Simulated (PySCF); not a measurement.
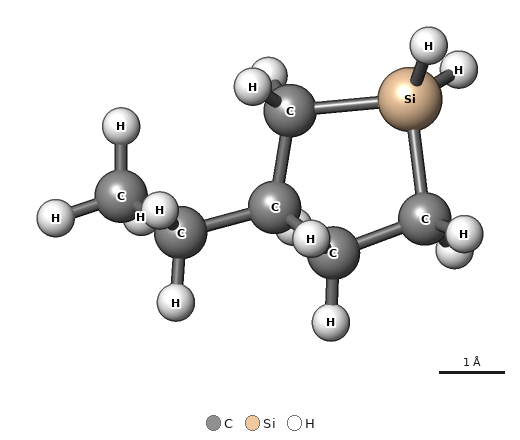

Fig. 1: The input geometry (ball-and-stick view, seen at a tilt).

# Excited-state calculation, with input and output: C6H14Si

System: C6H14Si.
Method: TDDFT X3LYP/cc-pVDZ, vertical, gas phase, core orbitals frozen in the response (PySCF 2.14.0).

The geometry comes from this level: GFN2-xTB. It belongs to a series of runs on one base structure; here: X3LYP/cc-pVDZ; 1 states; level_shift 0.3.

### Input file
```
{"job": {"kind": "uv", "xc": "X3LYP", "basis": "cc-pVDZ", "nstates": 1, "ntriplets": 2, "tda": false, "scf": {"level_shift": 0.3}}, "charge": 0, "multiplicity": 1}
C      2.716365     0.329083     0.297729
C      1.621912    -0.631520    -0.151730
C      0.222361    -0.186242     0.275464
C     -0.828754    -1.248693    -0.058699
C     -2.212997    -0.689834     0.275486
Si    -2.121434     1.139230    -0.248517
C     -0.222198     1.120789    -0.394640
H      2.694435     0.449338     1.379086
H      3.695562    -0.051287     0.013984
H      2.585344     1.306561    -0.159774
H      1.820941    -1.619332     0.272759
H      1.650730    -0.730742    -1.240103
H      0.222631    -0.037685     1.361710
H     -0.631944    -2.176106     0.484464
H     -0.773806    -1.470427    -1.127410
H     -2.994553    -1.265924    -0.216517
H     -2.391075    -0.772058     1.348588
H     -2.789047     1.414848    -1.524265
H     -2.618853     2.048201     0.788879
H      0.084439     1.108042    -1.442138
H      0.261018     1.980703     0.065173
```

The first line tells a small driver script what to run in PySCF; the rest is the geometry in Å.

Hardware: 1 CPU thread, shared host.

Launched with:
```bash
OMP_NUM_THREADS=1 python <driver script> task.json out
```

### Output
```
final grid: 154384 points
cycle   1  E = -526.3809169750  dE =  5.432e-01  |g| = 3.057e-01  |ddm| = 7.933e+00
cycle   2  E = -526.4063234939  dE = -2.541e-02  |g| = 1.398e-01  |ddm| = 1.041e+00
cycle   3  E = -526.4117070919  dE = -5.384e-03  |g| = 2.115e-02  |ddm| = 2.773e-01
cycle   4  E = -526.4119043253  dE = -1.972e-04  |g| = 8.295e-03  |ddm| = 8.160e-02
cycle   5  E = -526.4119323634  dE = -2.804e-05  |g| = 2.306e-03  |ddm| = 2.704e-02
cycle   6  E = -526.4119354455  dE = -3.082e-06  |g| = 9.310e-04  |ddm| = 1.111e-02
cycle   7  E = -526.4119359658  dE = -5.203e-07  |g| = 2.999e-04  |ddm| = 3.677e-03
cycle   8  E = -526.4119360458  dE = -8.005e-08  |g| = 1.252e-04  |ddm| = 1.516e-03
cycle   9  E = -526.4119360604  dE = -1.460e-08  |g| = 5.546e-05  |ddm| = 6.588e-04
cycle  10  E = -526.4119360632  dE = -2.815e-09  |g| = 2.230e-05  |ddm| = 2.810e-04
cycle  11  E = -526.4119360638  dE = -5.173e-10  |g| = 1.069e-05  |ddm| = 1.220e-04
level shift removed, Fock matrix diagonalised once more
converged SCF energy = -526.4119360638

Static polarisability (au): isotropic 88.502, principal 76.447 85.389 103.671

Singlet excitations
state   eV       nm        f      main configurations
  1   7.9063    156.8   0.01388   H->L+1 0.76, H->L 0.14

Triplet excitations (Tamm-Dancoff, eV): 7.1890 7.5976
```

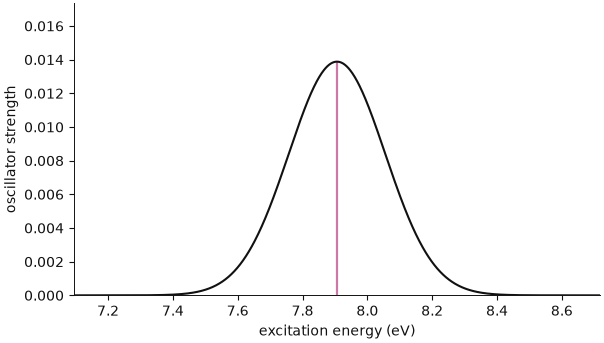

Fig. 2: Computed excitations as sticks (degenerate states added up, dark ones marked on the axis), with a Gaussian envelope of 0.35 eV full width at half maximum, scaled to the tallest. Of the 1 states the lowest lies at 7.91 eV (f = 0.014); the strongest line is at 7.91 eV, or 157 nm (f = 0.014).

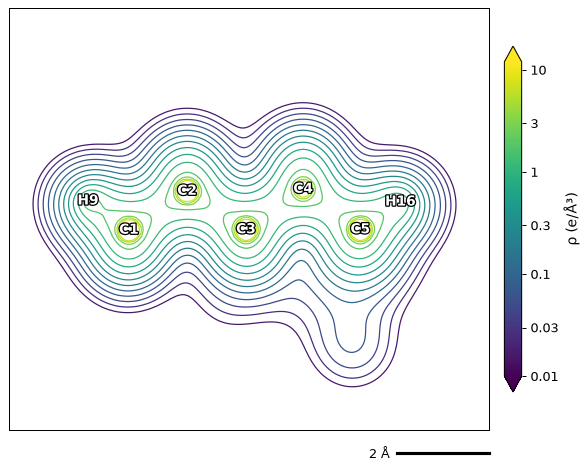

Fig. 3: Total electron density on the plane of atoms C1, C2 and C3. C–C (1.52 Å): ρ is about 1.6 e/Å³ halfway. C–H (1.09 Å): ρ at the midpoint is about 1.9 e/Å³.

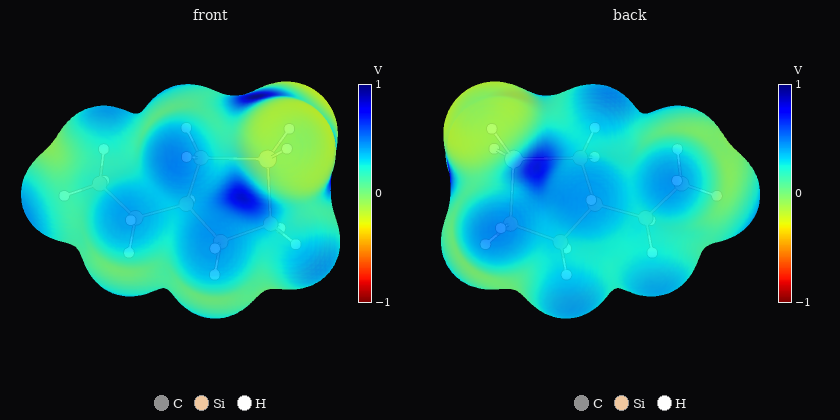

Fig. 4: The molecular electrostatic potential painted on the density surface at 0.002 e/bohr³, seen face on and from behind; the colour scale runs from red (negative) to blue (positive). Its dipole moment is 0.57 D.

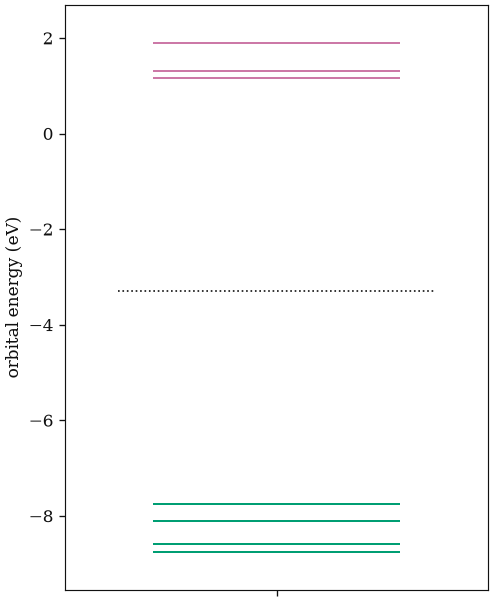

Fig. 5: Orbital energies near the frontier; the dotted line parts filled from empty levels, and levels within 0.02 eV of each other stand side by side. Highest filled −7.75 eV, lowest empty 1.17 eV, 8.92 eV apart.

### Key numbers

```json
{"quantity": "outcome", "value": "converged"}
{"quantity": "total energy", "value": "−526.411936 hartree"}
{"quantity": "HOMO", "value": "−7.75 eV"}
{"quantity": "LUMO", "value": "1.17 eV"}
{"quantity": "dipole moment", "value": "0.57 D"}
{"quantity": "mean polarisability", "value": "88.50 a.u."}
{"quantity": "lowest singlet excitation", "value": "7.91 eV"}
{"quantity": "wall time", "value": "48 s"}
{"quantity": "peak memory", "value": "0.7 GiB"}
```

Settings chosen away from the usual ones: X3LYP/cc-pVDZ; 1 states; level_shift 0.3.

Hardware used: one thread of Arm Neoverse V1. The machine was shared with other jobs.
